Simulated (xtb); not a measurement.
Geometry relaxation, with input and output: CH$_{4}$BClOSn (part 1 of 3)

CH$_{4}$BClOSn, computed with GFN2-xTB, ALPB solvent methanol (xtb 6.7.1).

The geometry was optimised with GFN2-xTB.

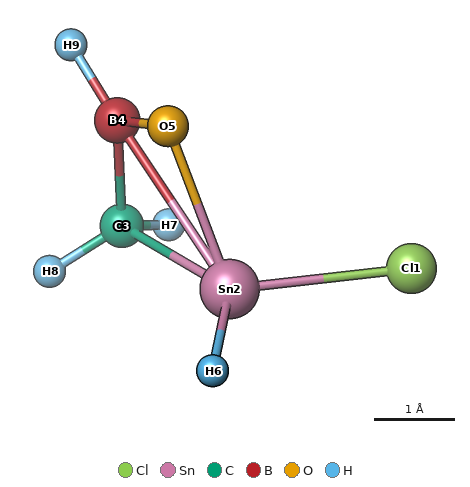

*The input geometry (ball-and-stick view, seen at a tilt; atoms are numbered from 1 in the order of the input). Sticks mark near contacts.*

Input file (coord):
```
$coord
     -3.029098696946      1.749168295476     -4.701563009024  cl
      0.396388951902      1.714718588224     -1.928314332091  sn
      0.900246628510     -1.995966527352      0.337958620128  c
     -0.683400555710     -0.503215169727      2.471818462794  b
     -1.281895716640      1.815629963279      1.915010660173  o
      2.262191143790      4.628166046343     -2.502299745184  h
     -0.018972850291     -3.504553789902     -0.719815578131  h
      2.856793468903     -2.493588107750      0.719664400041  h
     -1.235200584100     -1.498193768865      4.375037231950  h
$end
```

File input.inp:
```
$gbsa
   gbsagrid=tight
$end
```

Launched with:
```bash
xtb coord --input input.inp --alpb methanol -o | tee xtb.out
```

Log:
```
* xtb version 6.7.1
   ID    Z sym.   atoms
    1   17 cl     1
    2   50 sn     2
    3    6 c      3
    4    5 b      4
    5    8 o      5
    6    1 h      6-9

           -------------------------------------------------
          |                Calculation Setup                |
           -------------------------------------------------

          program call               : xtb coord --input input.inp --alpb methanol -o
          coordinate file            : coord
          omp threads                :                     1

molecular fragmentation (1/2 indicates fragments):
111112111
# atoms in fragment 1/2:     8     1
 fragment masses (1/2) :      196.01        1.01
CMA distance (Bohr)    :   4.321
constraining FC (au)   :  0.0500

           -------------------------------------------------
          |                 G F N 2 - x T B                 |
           -------------------------------------------------

      * Hamiltonian:
        H0-scaling (s, p, d)           1.850000    2.230000    2.230000
        zeta-weighting                 0.500000
      * Dispersion:
        s8                             2.700000
        a1                             0.520000
        a2                             5.000000
        s9                             5.000000
      * Repulsion:
        kExp                           1.500000    1.000000
        rExp                           1.000000
      * Coulomb:
        alpha                          2.000000
        third order                    shell-resolved
        anisotropic                    true
        a3                             3.000000
        a5                             4.000000
        cn-shift                       1.200000
        cn-exp                         4.000000
        max-rad                        5.000000

      * Solvation model:               ALPB
        Solvent                        methanol
        Parameter file                 internal GFN2-xTB/ALPB
        Dielectric constant                3.2700E+01
        Reference state                gsolv [1 M gas/solution]
        Free energy shift                  3.9449E-03 Eh       2.4755E+00 kcal/mol
        Temperature                        2.9815E+02 K
        Density                            7.9200E-01 kg/L
        Solvent mass                       3.2040E+01 g/mol
        Interaction kernel             P16
        Born radius scaling (c1)           1.6600E+00
        Born radii integrator          GBOBC
        Born offset                        0.0000E+00 a0       0.0000E+00 AA
        H-bond correction              true
        Ion screening                  false
        Surface tension                    1.0000E-05 Eh       1.5569E+01 dyn/cm
        Grid points                               974 per atom

          ...................................................
          :                      SETUP                      :
          :.................................................:
          :  # basis functions                  36          :
          :  # atomic orbitals                  34          :
          :  # shells                           16          :
          :  # electrons                        28          :
          :  max. iterations                   250          :
          :  Hamiltonian                  GFN2-xTB          :
          :  restarted?                      false          :
          :  GBSA solvation                   true          :
          :  PC potential                    false          :
          :  electronic temp.          300.0000000     K    :
          :  accuracy                    1.0000000          :
          :  -> integral cutoff          0.2500000E+02      :
          :  -> integral neglect         0.1000000E-07      :
          :  -> SCF convergence          0.1000000E-05 Eh   :
          :  -> wf. convergence          0.1000000E-03 e    :
          :  Broyden damping             0.4000000          :
          :  net charge                          0          :
          :  unpaired electrons                  0          :
          ...................................................

 iter      E             dE          RMSdq      gap      omega  full diag
   1    -15.4521906 -0.154522E+02  0.177E+01    1.75       0.0  T
   2    -15.2526020  0.199589E+00  0.192E+01    3.15       1.0  T
   3    -16.2461566 -0.993555E+00  0.746E+00    2.52       1.0  T
   4    -16.1735683  0.725884E-01  0.549E+00    1.72       1.0  T
   5    -16.2605256 -0.869573E-01  0.195E+00    2.12       1.0  T
   6    -16.2609970 -0.471375E-03  0.975E-01    2.17       1.0  T
   7    -16.2625539 -0.155696E-02  0.500E-01    2.12       1.0  T
   8    -16.2628540 -0.300087E-03  0.304E-01    2.12       1.0  T
   9    -16.2629194 -0.653691E-04  0.133E-01    2.12       1.0  T
  10    -16.2629638 -0.444128E-04  0.876E-02    2.13       1.0  T
  11    -16.2629761 -0.122723E-04  0.381E-02    2.13       1.0  T
  12    -16.2629796 -0.353388E-05  0.199E-02    2.13       1.7  T
  13    -16.2629808 -0.121817E-05  0.657E-03    2.13       5.1  T
  14    -16.2629809 -0.109309E-06  0.270E-03    2.13      12.3  T
  15    -16.2629810 -0.631719E-08  0.177E-03    2.13      18.9  T
  16    -16.2629810 -0.104867E-07  0.112E-03    2.13      29.7  T
  17    -16.2629810  0.497998E-09  0.960E-04    2.13      34.7  T
  18    -16.2629810 -0.111882E-08  0.369E-04    2.13      90.4  T

   *** convergence criteria satisfied after 18 iterations ***

         #    Occupation            Energy/Eh            Energy/eV
      -------------------------------------------------------------
         1        2.0000           -1.0577761             -28.7836
       ...           ...                  ...                  ...
         8        2.0000           -0.4740587             -12.8998
         9        2.0000           -0.4719384             -12.8421
        10        2.0000           -0.4580473             -12.4641
        11        2.0000           -0.4481951             -12.1960
        12        2.0000           -0.4444009             -12.0928
        13        2.0000           -0.4251094             -11.5678
        14        2.0000           -0.4047360             -11.0134 (HOMO)
        15                         -0.3265363              -8.8855 (LUMO)
        16                         -0.1968843              -5.3575
        17                         -0.1900282              -5.1709
        18                         -0.1521102              -4.1391
        19                         -0.1078120              -2.9337
       ...                                ...                  ...
        34                          0.6338593              17.2482
      -------------------------------------------------------------
                  HL-Gap            0.0781997 Eh            2.1279 eV
             Fermi-level           -0.3656361 Eh           -9.9495 eV

 SCC (total)                   0 d,  0 h,  0 min,  0.009 sec
 SCC setup                      ...        0 min,  0.000 sec (  5.062%)
 Dispersion                     ...        0 min,  0.000 sec (  0.506%)
 classical contributions        ...        0 min,  0.000 sec (  0.124%)
 integral evaluation            ...        0 min,  0.001 sec ( 12.241%)
 iterations                     ...        0 min,  0.005 sec ( 57.335%)
 molecular gradient             ...        0 min,  0.002 sec ( 23.648%)
 printout                       ...        0 min,  0.000 sec (  0.961%)

         :::::::::::::::::::::::::::::::::::::::::::::::::::::
         ::                     SUMMARY                     ::
         :::::::::::::::::::::::::::::::::::::::::::::::::::::
         :: total energy             -16.182688637389 Eh    ::
         :: total w/o Gsasa/hb       -16.175852381255 Eh    ::
         :: gradient norm              0.012011777476 Eh/a0 ::
         :: HOMO-LUMO gap              2.127923012684 eV    ::
         ::.................................................::
         :: SCC energy               -16.262973064920 Eh    ::
         :: -> isotropic ES            0.058292654951 Eh    ::
         :: -> anisotropic ES         -0.002759362769 Eh    ::
         :: -> anisotropic XC          0.001928430415 Eh    ::
         :: -> dispersion             -0.005916571807 Eh    ::
         :: -> Gsolv                  -0.014220455894 Eh    ::
         ::    -> Gelec               -0.007384199760 Eh    ::
         ::    -> Gsasa               -0.009656426206 Eh    ::
         ::    -> Ghb                 -0.001124749744 Eh    ::
         ::    -> Gshift               0.003944919816 Eh    ::
         :: repulsion energy           0.080284427531 Eh    ::
         :: add. restraining           0.000000000000 Eh    ::
         :: total charge               0.000000000000 e     ::
         :::::::::::::::::::::::::::::::::::::::::::::::::::::

      -----------------------------------------------------------
     |                   =====================                   |
     |                        A N C O P T                        |
     |                   =====================                   |
     |               Approximate Normal Coordinate               |
     |                Rational Function Optimizer                |
      -----------------------------------------------------------
      -----------------------------------------------------------
     |                   =====================                   |
     |                        A N C O P T                        |
     |                   =====================                   |
     |               Approximate Normal Coordinate               |
     |                Rational Function Optimizer                |
      -----------------------------------------------------------

          ...................................................
          :                      SETUP                      :
          :.................................................:
          :   optimization level            normal          :
          :   max. optcycles                   200          :
          :   ANC micro-cycles                  20          :
          :   degrees of freedom                21          :
          :.................................................:
          :   RF solver                   davidson          :
          :   write xtbopt.log                true          :
          :   linear?                        false          :
          :   energy convergence         0.5000000E-05 Eh   :
          :   grad. convergence          0.1000000E-02 Eh/α :
          :   maxmium RF displ.          1.0000000          :
          :   Hlow (freq-cutoff)         0.1000000E-01      :
          :   Hmax (freq-cutoff)         5.0000000          :
          :   S6 in model hess.         20.0000000          :
          ...................................................

generating ANC from exact Hessian ...
Using Lindh-Hessian (1995)
 Shifting diagonal of input Hessian by    9.7225926924158750E-003
 Lowest  eigenvalues of input Hessian
    0.000000    0.000000    0.000000    0.000000    0.000000    0.000000
    0.010000    0.010413    0.010507    0.010604    0.013684    0.020308
    0.027658    0.029301    0.047710    0.062489    0.081793    0.101020
 Highest eigenvalues
    0.228632    0.330422    0.733886    1.056246    1.068519    1.648697

........................................................................
.............................. CYCLE    1 ..............................
........................................................................

 iter      E             dE          RMSdq      gap      omega  full diag
   1    -16.2629810 -0.162630E+02  0.419E-05    2.13       0.0  T
   2    -16.2629810  0.131450E-12  0.246E-05    2.13    1356.9  T
   3    -16.2629810  0.176570E-11  0.320E-05    2.13    1040.5  T
     SCC iter.                  ...        0 min,  0.001 sec
     gradient                   ...        0 min,  0.002 sec
 * total energy  :   -16.1826886 Eh     change       -0.3208847E-09 Eh
   gradient norm :     0.0120097 Eh/α   predicted     0.0000000E+00 (-100.00%)
   displ. norm   :     0.1995920 α      lambda       -0.1132185E-02
   maximum displ.:     0.1267352 α      in ANC's #2, #4, #7, ...

........................................................................
.............................. CYCLE    2 ..............................
........................................................................
```

Timing: the xtb run behind this (9 atoms in its input) took 0.1 s of wall time on one thread of Intel Xeon at 2.7 GHz. The host was shared, so the time is rough.
